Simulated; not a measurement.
# Quasiparticle gap of ScAlN2 (wurtzite [0001] superlattice)

Aim: the quasiparticle gap of ScAlN2 (wurtzite [0001] superlattice), starting from PBEsol.

Calculated with an electronic-structure code; PBEsol, then G0W0 on it, plane waves, PAW.

### Step 1. The structure

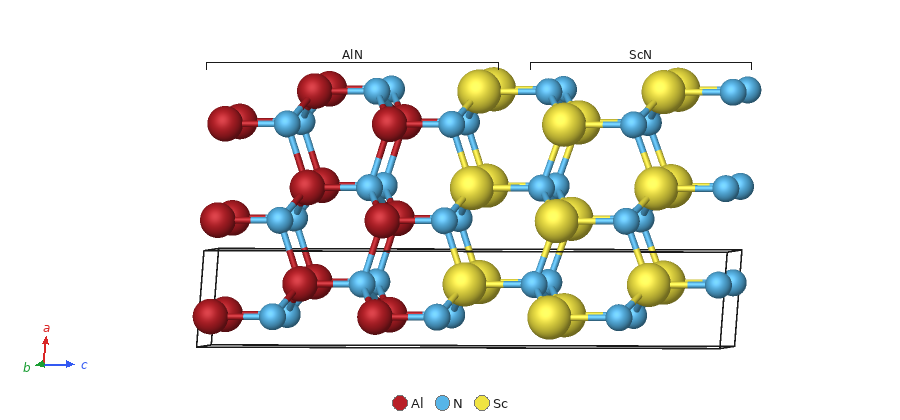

Start, viewed from the side, with the c axis across the page; aluminium red, nitrogen blue, scandium yellow. 3×2×1 cells are drawn.

The cell holds 12 atoms: 3 Al, 6 N and 3 Sc. Its edges and angles: a = 3.302 Å, b = 3.302 Å, c = 15.841 Å, α = 90.0°, β = 90.0°, γ = 120.0°. It derives from AlN. Regions: AlN, 6 atoms (3 Al and 3 N); ScN, 6 atoms (3 Sc and 3 N). The structure's axis is c.

Coordinates:

```xyz
12
Lattice="3.3015 0.0000 0.0000 -1.6508 2.8592 0.0000 0.0000 0.0000 15.8415" Properties=species:S:1:pos:R:3 pbc="T T T"
Al    0.0000    1.9061    0.3432
N     0.0000    1.9061    2.2210
Al    1.6508    0.9531    2.8337
N     1.6508    0.9531    4.7115
Al    0.0000    1.9061    5.3242
N     0.0000    1.9061    7.2020
Sc    1.6508    0.9531    7.8147
N     1.6508    0.9531    9.9183
Sc    0.0000    1.9061   10.6047
N     0.0000    1.9061   12.7083
Sc    1.6508    0.9531   13.3947
N     1.6508    0.9531   15.4983
```

The start is a generated structure, not a measured one.

The logs state that the PAW files were generated under PBE.

### Step 2. Relaxing the structure

The structure is relaxed first.

This step: DFT, PBEsol, plane waves, PAW; PAW set soft_1.

Input file input.yaml:

```yaml
crystal:
  lattice:
    - [3.3015, 0.0, 0.0]
    - [-1.65075, 2.8591828706, 0.0]
    - [0.0, 0.0, 15.8415]
  atoms:
    - { symbol: Al, position: [0.3333333333, 0.6666666667, 0.0216627213] }
    - { symbol: "N", position: [0.3333333333, 0.6666666667, 0.1402018117] }
    - { symbol: Al, position: [0.6666666667, 0.3333333333, 0.178876369] }
    - { symbol: "N", position: [0.6666666667, 0.3333333333, 0.2974154594] }
    - { symbol: Al, position: [0.3333333333, 0.6666666667, 0.3360900167] }
    - { symbol: "N", position: [0.3333333333, 0.6666666667, 0.4546291071] }
    - { symbol: Sc, position: [0.6666666667, 0.3333333333, 0.4933036644] }
    - { symbol: "N", position: [0.6666666667, 0.3333333333, 0.6260979074] }
    - { symbol: Sc, position: [0.3333333333, 0.6666666667, 0.6694233501] }
    - { symbol: "N", position: [0.3333333333, 0.6666666667, 0.802217593] }
    - { symbol: Sc, position: [0.6666666667, 0.3333333333, 0.8455430357] }
    - { symbol: "N", position: [0.6666666667, 0.3333333333, 0.9783372787] }
kpoints:
  mp_grid: { grid: [9, 9, 2] }
hamiltonian:
  xc: pbesol
  pseudopotentials: { kind: paw, paw: { folder: soft_1 }, xc_functional: pbe }
scf:
  occupations: { method: fermi_dirac, width: 0.02 }
relax:
  f_tol: 0.015
  max_steps: 100
  cell: {}
```

Started as:

```
$ dft run input.yaml --threads 8 --pin off --max-ram 17510MiB --backend cpu --events-out ev --progress --plain --runs-dir out
```

Numbers of over 12 decimals in the logs are rounded to 6 here.

The program printed:

```text
Engine: dft, aarch64-unknown-linux-gnu
Pseudopotentials: kind: paw
Pseudopotential: Al, paw, valence charge 3, recommended cutoff 420 eV (normal), soft_1/Al.paw
Pseudopotential: N, paw, valence charge 5, recommended cutoff 420 eV (normal), soft_1/N.paw
Pseudopotential: Sc, paw, valence charge 11, recommended cutoff 420 eV (normal), soft_1/Sc.paw
Functional definition: PBEsol
  exchange = pbesol_x
  correlation = pbesol_c
Crystal: 12 atoms, lattice volume = 149.537 Å³
Basis set: ecut = 420 eV, 2981 PW (Γ), exchange–correlation on 48×48×216 points (8 copies of the dense FFT grid, shifted against one another)
Bands: 48, of which v1, the nominal top of the filled ones, is band 36 counted from 1 (35 counted from 0)
Symmetry: 6 space group operations
Space group: P3m1 (ITA 156), of the structure as read, at distance tolerance 5.3e-5 Å
k-points: 24 of 162 (time reversal used)
Non-local potential: Al, projectors of the file, l = 0: 2, l = 1: 2, l = 2: 1
Non-local potential: N, projectors of the file, l = 0: 2, l = 1: 2, l = 2: 1
Non-local potential: Sc, projectors of the file, l = 0: 3, l = 1: 2, l = 2: 3, l = 3: 1
PAW form: soft (Blöchl's): semilocal exchange-correlation on the pseudo side does not see the compensation charge
PAW frozen core: Al, regenerated for the run's functional, and the local potential with it (the file was generated under x = pbe(κ = 0.804, μ = 0.219515), c = pbe(β = 0.066725))
PAW frozen core: N, regenerated for the run's functional, and the local potential with it (the file was generated under x = pbe(κ = 0.804, μ = 0.219515), c = pbe(β = 0.066725))
PAW frozen core: Sc, regenerated for the run's functional, and the local potential with it (the file was generated under x = pbe(κ = 0.804, μ = 0.219515), c = pbe(β = 0.066725))
PAW one-centre angular grid: Al, 110 points (default); XC on 64 Gauss nodes
PAW one-centre angular grid: N, 110 points (default); XC on 64 Gauss nodes
PAW one-centre angular grid: Sc, 590 points (default); XC on 64 Gauss nodes
Initial density: superposition of atomic densities (chi_scale 0.1, normalization cell, long waves of neutral atoms (reshape's long-wave potential 4.93 eV rms, cloud 2.41 Å wide))
Initial wavefunctions: pseudopotential atomic-orbital guess
Functional: x = pbesol(κ = 0.804, μ = 0.123457), c = pbesol(β = 0.046)
SCF iter   1: F=—  HF=-10202.224584 eV  |F-HF|=—  |Δ(HF+E_count)|=         —  Δρ=9.36e-2  dr2=1.97e1  ethr=3.10e-3  ⟨swp⟩=5.9  Hψ=4511  notcnv=0  defer=11
preconditioner: auto → Resta (q_TF=auto, 2.415 Å⁻¹)  ε∞=5.9  [insulator: Δε(μ)=2.066 eV  Ē_g=9.510 eV  σ=0.020 eV  W_gap=1.00  n_scr=42 (ndim 8)  ℏωp=21.0 eV  f_vac=0.000  D(μ)=0.00/eV (n_scr^D=0)  ε∞_Penn≈5.9]
SCF iter   2: F=—  HF=-10197.532573 eV  |F-HF|=—  |Δ(HF+E_count)|=    4.69e0  Δρ=4.25e-2  dr2=3.10e0  ethr=3.10e-3  ⟨swp⟩=2.8  Hψ=2132  notcnv=0  defer=136
SCF iter   3: F=—  HF=-10196.913789 eV  |F-HF|=—  |Δ(HF+E_count)|=   6.19e-1  Δρ=2.09e-2  dr2=8.23e-1  ethr=3.10e-3  ⟨swp⟩=3.8  Hψ=2285  notcnv=0  defer=152
SCF iter   4: F=—  HF=-10196.762606 eV  |F-HF|=—  |Δ(HF+E_count)|=   1.51e-1  Δρ=6.94e-3  dr2=6.75e-2  ethr=1.14e-3  ⟨swp⟩=3.5  Hψ=1785  notcnv=0  defer=150
SCF iter   5: F=—  HF=-10196.757606 eV  |F-HF|=—  |Δ(HF+E_count)|=   5.00e-3  Δρ=2.43e-3  dr2=9.94e-3  ethr=9.38e-5  ⟨swp⟩=3.1  Hψ=2009  notcnv=0  defer=138
SCF iter   6: F=—  HF=-10196.757899 eV  |F-HF|=—  |Δ(HF+E_count)|=   2.93e-4  Δρ=7.96e-4  dr2=1.00e-3  ethr=1.38e-5  ⟨swp⟩=2.2  Hψ=1659  notcnv=0  defer=138
SCF iter   7: F=—  HF=-10196.758300 eV  |F-HF|=—  |Δ(HF+E_count)|=   4.01e-4  Δρ=4.64e-4  dr2=3.48e-4  ethr=1.39e-6  ⟨swp⟩=2.0  Hψ=1555  notcnv=0  defer=138
SCF iter   8: F=—  HF=-10196.758253 eV  |F-HF|=—  |Δ(HF+E_count)|=   4.62e-5  Δρ=1.09e-4  dr2=1.91e-5  ethr=4.84e-7  ⟨swp⟩=2.0  Hψ=1517  notcnv=0  defer=138
SCF iter   9: F=—  HF=-10196.758161 eV  |F-HF|=—  |Δ(HF+E_count)|=   9.28e-5  Δρ=3.08e-5  dr2=1.51e-6  ethr=2.65e-8  ⟨swp⟩=2.0  Hψ=1572  notcnv=0  defer=138
SCF iter  10: F=—  HF=-10196.758161 eV  |F-HF|=—  |Δ(HF+E_count)|=   2.00e-7  Δρ=1.69e-5  dr2=5.12e-7  ethr=2.09e-9  ⟨swp⟩=2.0  Hψ=1578  notcnv=0  defer=138
SCF iter  11: F=-10196.758161 eV  HF=-10196.758161 eV  |F-HF|=1.49e-8  |Δ(HF+E_count)|=   7.61e-8  Δρ=5.41e-6  dr2=4.58e-8  ethr=1.39e-10  ⟨swp⟩=2.2  Hψ=3612  notcnv=0
SCF 1 converged in 11 iterations: F = -10196.758161 eV  dr2 = 4.58e-8
  greatest PAW one-centre occupation: 0.998 electrons in one spin orbital (limit 2), on the Sc atom at site 6 (counted from 0), in its partial waves of l = 0
relax step   1: F+E_penalty+E_count = -10196.75816080 eV  Δ(F+E_penalty+E_count) = +0.000e0 eV  max|allowed force component| = 1.651e0 eV/Å  Δτ_max = 0.0000 Å  P = -1.608 GPa  Ω = 149.537 Å³  (11 SCF iters, dr2 threshold 1.00e-7 eV, accepted)
[... from here on, the SCF cycles and remarks between the steps are left out ...]
relax step   2: F+E_penalty+E_count = -10197.01604952 eV  Δ(F+E_penalty+E_count) = -2.579e-1 eV  max|allowed force component| = 3.874e-1 eV/Å  Δτ_max = 0.1255 Å  P = -1.474 GPa  Ω = 148.348 Å³  energy of the carried Pulay correction = +1.594e-3 eV  (8 SCF iters, dr2 threshold 1.20e-6 eV, accepted)
relax step   3: F+E_penalty+E_count = -10197.03909431 eV  Δ(F+E_penalty+E_count) = -2.304e-2 eV  max|allowed force component| = 2.313e-1 eV/Å  Δτ_max = 0.0168 Å  P = -0.479 GPa  Ω = 147.363 Å³  energy of the carried Pulay correction = +2.924e-3 eV  (6 SCF iters, dr2 threshold 1.20e-6 eV, accepted)
relax step   4: F+E_penalty+E_count = -10197.04835191 eV  Δ(F+E_penalty+E_count) = -9.258e-3 eV  max|allowed force component| = 7.725e-2 eV/Å  Δτ_max = 0.0132 Å  P = -0.071 GPa  Ω = 146.979 Å³  energy of the carried Pulay correction = +3.444e-3 eV  (6 SCF iters, dr2 threshold 1.20e-6 eV, accepted)
relax step   5: F+E_penalty+E_count = -10197.04924017 eV  Δ(F+E_penalty+E_count) = -8.883e-4 eV  max|allowed force component| = 3.038e-2 eV/Å  Δτ_max = 0.0048 Å  P = +0.024 GPa  Ω = 146.894 Å³  energy of the carried Pulay correction = +3.560e-3 eV  (5 SCF iters, dr2 threshold 3.73e-7 eV, accepted)
relax step   6: F+E_penalty+E_count = -10197.04956610 eV  Δ(F+E_penalty+E_count) = -3.259e-4 eV  max|allowed force component| = 4.091e-2 eV/Å  Δτ_max = 0.0064 Å  P = +0.028 GPa  Ω = 146.862 Å³  energy of the carried Pulay correction = +3.604e-3 eV  (7 SCF iters, dr2 threshold 5.77e-8 eV, accepted)
relax step   7: F+E_penalty+E_count = -10197.04964111 eV  Δ(F+E_penalty+E_count) = -7.501e-5 eV  max|allowed force component| = 1.214e-2 eV/Å  Δτ_max = 0.0027 Å  P = -0.008 GPa  Ω = 146.897 Å³  energy of the carried Pulay correction = +3.557e-3 eV  (5 SCF iters, dr2 threshold 1.05e-7 eV, accepted)
relax step   8: F+E_penalty+E_count = -10197.04652695 eV  Δ(F+E_penalty+E_count) = +3.114e-3 eV  max|allowed force component| = 1.202e-2 eV/Å  Δτ_max = 0.0000 Å  P = -0.050 GPa  Ω = 146.897 Å³  stress off target by 6.43e-2 GPa  SCF on the basis re-selected at this cell (its energy is not comparable with the rows above)  (7 SCF iters)
relax step   9: F+E_penalty+E_count = -10197.04660653 eV  Δ(F+E_penalty+E_count) = -7.958e-5 eV  max|allowed force component| = 3.478e-3 eV/Å  Δτ_max = 0.0008 Å  P = +0.000 GPa  Ω = 146.849 Å³  energy of the carried Pulay correction = +6.519e-5 eV  (6 SCF iters, dr2 threshold 1.03e-8 eV, accepted)
relax step  10: F+E_penalty+E_count = -10197.04655138 eV  Δ(F+E_penalty+E_count) = +5.515e-5 eV  max|allowed force component| = 3.497e-3 eV/Å  Δτ_max = 0.0000 Å  P = -0.000 GPa  Ω = 146.849 Å³  stress off target by 6.50e-4 GPa  SCF on the basis re-selected at this cell (its energy is not comparable with the rows above)  (5 SCF iters)
basis re-selected at this cell: Δ(F+E_penalty+E_count) = +5.515e-5 eV, ΔP = -0.000 GPa vs the last step (what re-selecting the basis moved, of the pressure what is left beyond the Pulay correction that the steps carried, after the strain that the cell walked since its last selection, with what the two solves' SCF thresholds leave and, on support functions, any second-order correction that the steps lacked; it is no m [...]
SCF converged after 5 iterations
Free energy (F): -10197.046551 eV
Harris-Foulkes:  -10197.046551 eV  (|F-HF|=4.00e-11)
Internal energy: -10197.046551 eV  (E = F + TS)
E sigma→0 (E₀):  -10197.046551 eV
Fermi energy:    9.238425 eV
--- Per-component energies (eV) ---
  E_band       = -390.902555
  E_kinetic    = 1480.277038
  E_local      = -5952.064736  (includes V_loc(G=0)·N_el)
  E_nonlocal   = 663.012278
  E_hartree    = 2462.995234
  E_xc         = -729.208868
  E_vxc        = -864.213782  (∫ρ·V_xc dr)
  E_paw        = -5007.303165  (= ΣΔE_a)
  E_vpaw       = -643.909185  (= ΣTr[D̂ρ^β])
  E_aug_tail   = 0.005435  (compensation charges beyond the density's cutoff)
  E_ewald      = -3115.372854
  E_core_change = 0.613086  (= ΣΔE_core)
  E_smearing   = -0.000000  (= −TS)
  E_closure    = -0.000000  (closes the sum)
  Σ components = -10197.046551   (vs F -10197.046551, Δ=0.00e0)
--- Forces (eV/Å), atoms counted from 1 ---
  atom   1  Al     0.00000000    -0.00000000     0.00349786
  atom   2  N      0.00000000     0.00000000     0.00045927
  atom   3  Al    -0.00000000     0.00000000    -0.00079416
  atom   4  N     -0.00000000    -0.00000000     0.00094510
  atom   5  Al     0.00000000    -0.00000000    -0.00036192
  atom   6  N      0.00000000    -0.00000000     0.00005140
  atom   7  Sc     0.00000000     0.00000000     0.00031027
  atom   8  N      0.00000000     0.00000000     0.00055770
  atom   9  Sc    -0.00000000    -0.00000000    -0.00182088
  atom  10  N      0.00000000    -0.00000000     0.00051672
  atom  11  Sc     0.00000000     0.00000000    -0.00038134
  atom  12  N      0.00000000     0.00000000    -0.00296876
  max |Σ_I F_I| component: 1.13e-5 eV/Å
--- Stress (GPa, compression-positive) ---
       -0.000580       0.000000      -0.000000
        0.000000      -0.000580       0.000000
       -0.000000       0.000000       0.000650
  P = ⅓ Tr σ = -0.0002 GPa (-0.002 kbar)
--- Relaxed structure (8 steps of the walk, 8 accepted, 2 SCFs on fresh bases) ---
  F+E_penalty+E_count = -10197.04655138 eV   max|allowed force component| = 3.497e-3 eV/Å   (the final SCF, on the basis selected at the relaxed cell)
  cell:  # Å, volume = 146.8490 Å³
    - [3.296729, 0, -7.01646072902173e-18]
    - [-1.648364, 2.855051, 3.5082303645108655e-18]
    - [-3.366689766430028e-17, 0, 15.601776]
  atoms:
    - { symbol: Al, position: [0.333333, 0.666667, 0.021116] }
    - { symbol: N, position: [0.333333, 0.666667, 0.142776] }
    - { symbol: Al, position: [0.666667, 0.333333, 0.174323] }
    - { symbol: N, position: [0.666667, 0.333333, 0.296194] }
    - { symbol: Al, position: [0.333333, 0.666667, 0.327705] }
    - { symbol: N, position: [0.333333, 0.666667, 0.448325] }
    - { symbol: Sc, position: [0.666667, 0.333333, 0.490558] }
    - { symbol: N, position: [0.666667, 0.333333, 0.626044] }
    - { symbol: Sc, position: [0.333333, 0.666667, 0.670905] }
    - { symbol: N, position: [0.333333, 0.666667, 0.806284] }
    - { symbol: Sc, position: [0.666667, 0.333333, 0.851327] }
    - { symbol: N, position: [0.666667, 0.333333, 0.988241] }
```

The job ended after 32 s (8 threads of Arm Neoverse N1, shared host; peak memory 0.68 GiB).

Relaxation path:

```
step  energy less that of the first step (eV)  largest force component (eV/Å)  pressure (GPa)  volume (Å³)
   1                                   0.0000                          1.6506           -1.61       149.54
   2                                  -0.2579                          0.3874           -1.47       148.35
   3                                  -0.2809                          0.2313           -0.48       147.36
   4                                  -0.2902                          0.0773           -0.07       146.98
   5                                  -0.2911                          0.0304            0.02       146.89
   6                                  -0.2914                          0.0409            0.03       146.86
   7                                  -0.2915                          0.0121           -0.01       146.90
  8*                                  -0.2884                          0.0120           -0.05       146.90
   9                                  -0.2884                          0.0035            0.00       146.85
 10*                                  -0.2884                          0.0035            0.00       146.85
```

Relaxation steps marked * repeat the geometry before them on a plane-wave basis chosen anew for their cell, so energy and pressure can jump there.

The run keeps the 6 symmetry operations that it works with, so distortions that break them were not tested.

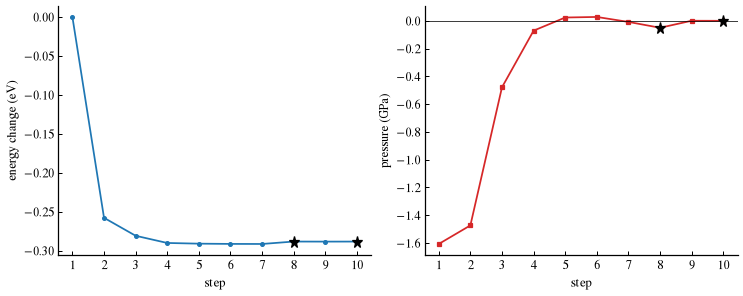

Energy and pressure along the relaxation. Stars mark steps on a basis chosen anew.

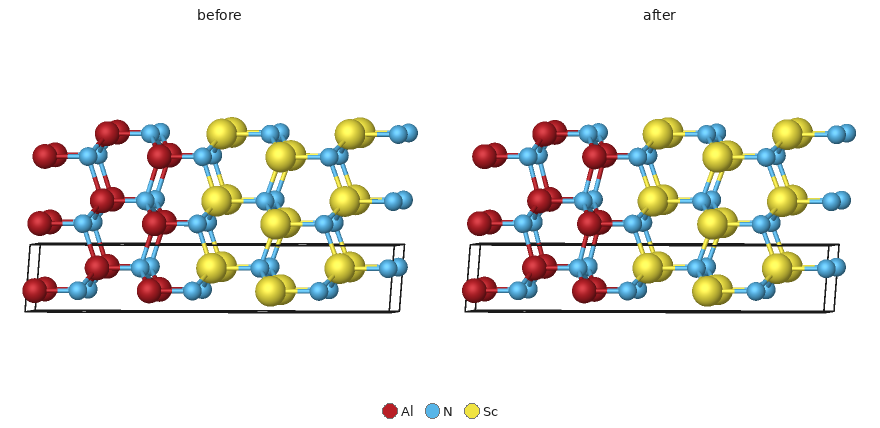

Before and after, at one scale.

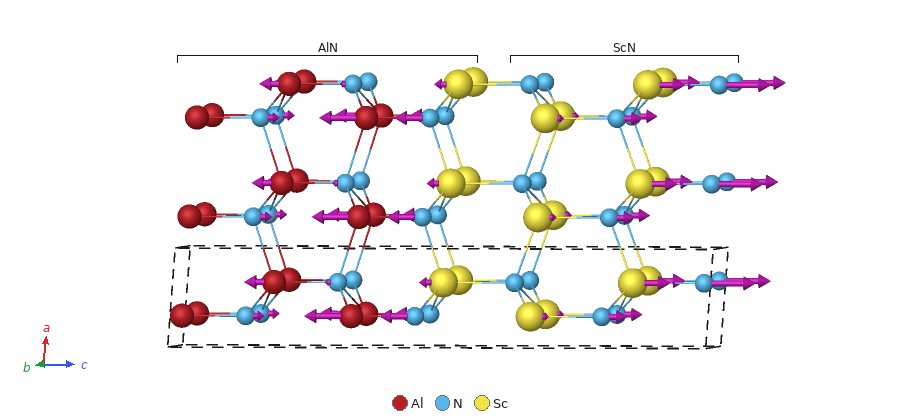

Displacements in the relaxation, exaggerated, measured against the changing cell; the longest in the cell stands for 0.15 Å. 3×2×1 cells are drawn.

```
     cell as run  before   after  change
           a (Å)   3.302   3.297  -0.1 %
           b (Å)   3.302   3.297  -0.1 %
           c (Å)  15.841  15.602  -1.5 %
volume (Å³/atom)   12.46   12.24  -1.8 %
```

The atoms that moved most (Å, as changes of fractional coordinates times the final cell):

```
atom     dx     dy      dz  length
 N12  0.000  0.000   0.155   0.155
 Al5  0.000  0.000  -0.131   0.131
  N6  0.000  0.000  -0.098   0.098
Sc11  0.000  0.000   0.090   0.090
 Al3  0.000  0.000  -0.071   0.071
 N10  0.000  0.000   0.063   0.063
 Sc7  0.000  0.000  -0.043   0.043
  N2  0.000  0.000   0.040   0.040
```

Final coordinates:

```cif
data_structure
_symmetry_space_group_name_H-M 'P 1'
_symmetry_Int_Tables_number 1
_cell_length_a 3.2967
_cell_length_b 3.2967
_cell_length_c 15.6018
_cell_angle_alpha 90.000
_cell_angle_beta 90.000
_cell_angle_gamma 120.000
_cell_volume 146.85
loop_
_atom_site_label
_atom_site_type_symbol
_atom_site_fract_x
_atom_site_fract_y
_atom_site_fract_z
_atom_site_occupancy
Al1 Al 0.33333 0.66667 0.02112 1
N2 N 0.33333 0.66667 0.14278 1
Al3 Al 0.66667 0.33333 0.17432 1
N4 N 0.66667 0.33333 0.29619 1
Al5 Al 0.33333 0.66667 0.32770 1
N6 N 0.33333 0.66667 0.44832 1
Sc7 Sc 0.66667 0.33333 0.49056 1
N8 N 0.66667 0.33333 0.62604 1
Sc9 Sc 0.33333 0.66667 0.67091 1
N10 N 0.33333 0.66667 0.80628 1
Sc11 Sc 0.66667 0.33333 0.85133 1
N12 N 0.66667 0.33333 0.98824 1
```

(Part 1 of 2 ends here.)

[Paths, hosts, dates, memory and timing lines, banners, echoed tables and standing remarks are left out of the program output.]

[Logs are printed without paths, hosts, clocks, repeated set-up lines and the standing remarks that a program may print on its own settings, such as how far it seeks lower states.]

[Runs of the session that timed out or met a known fault of the program may be left out.]

[Cells called generated may have been cut or substituted from an entry of the Crystallography Open Database or the Materials Project.]

[Hosts, paths, dates, database ids (printed as entryN), source tags and the programs' standing remarks are cut or masked in the printed files.]

[Where an RPA ε∞ is given, it is that of the G0W0 mesh and is not shown converged in it. Names of k-points follow the symmetry that the program found, which can be lower than the space group named. Band edges on a path are those of the sampled points; other points can move an edge, and change direct to indirect where valleys lie close.]

[Hybrid gaps are those of their k-mesh and are not shown converged in it.]
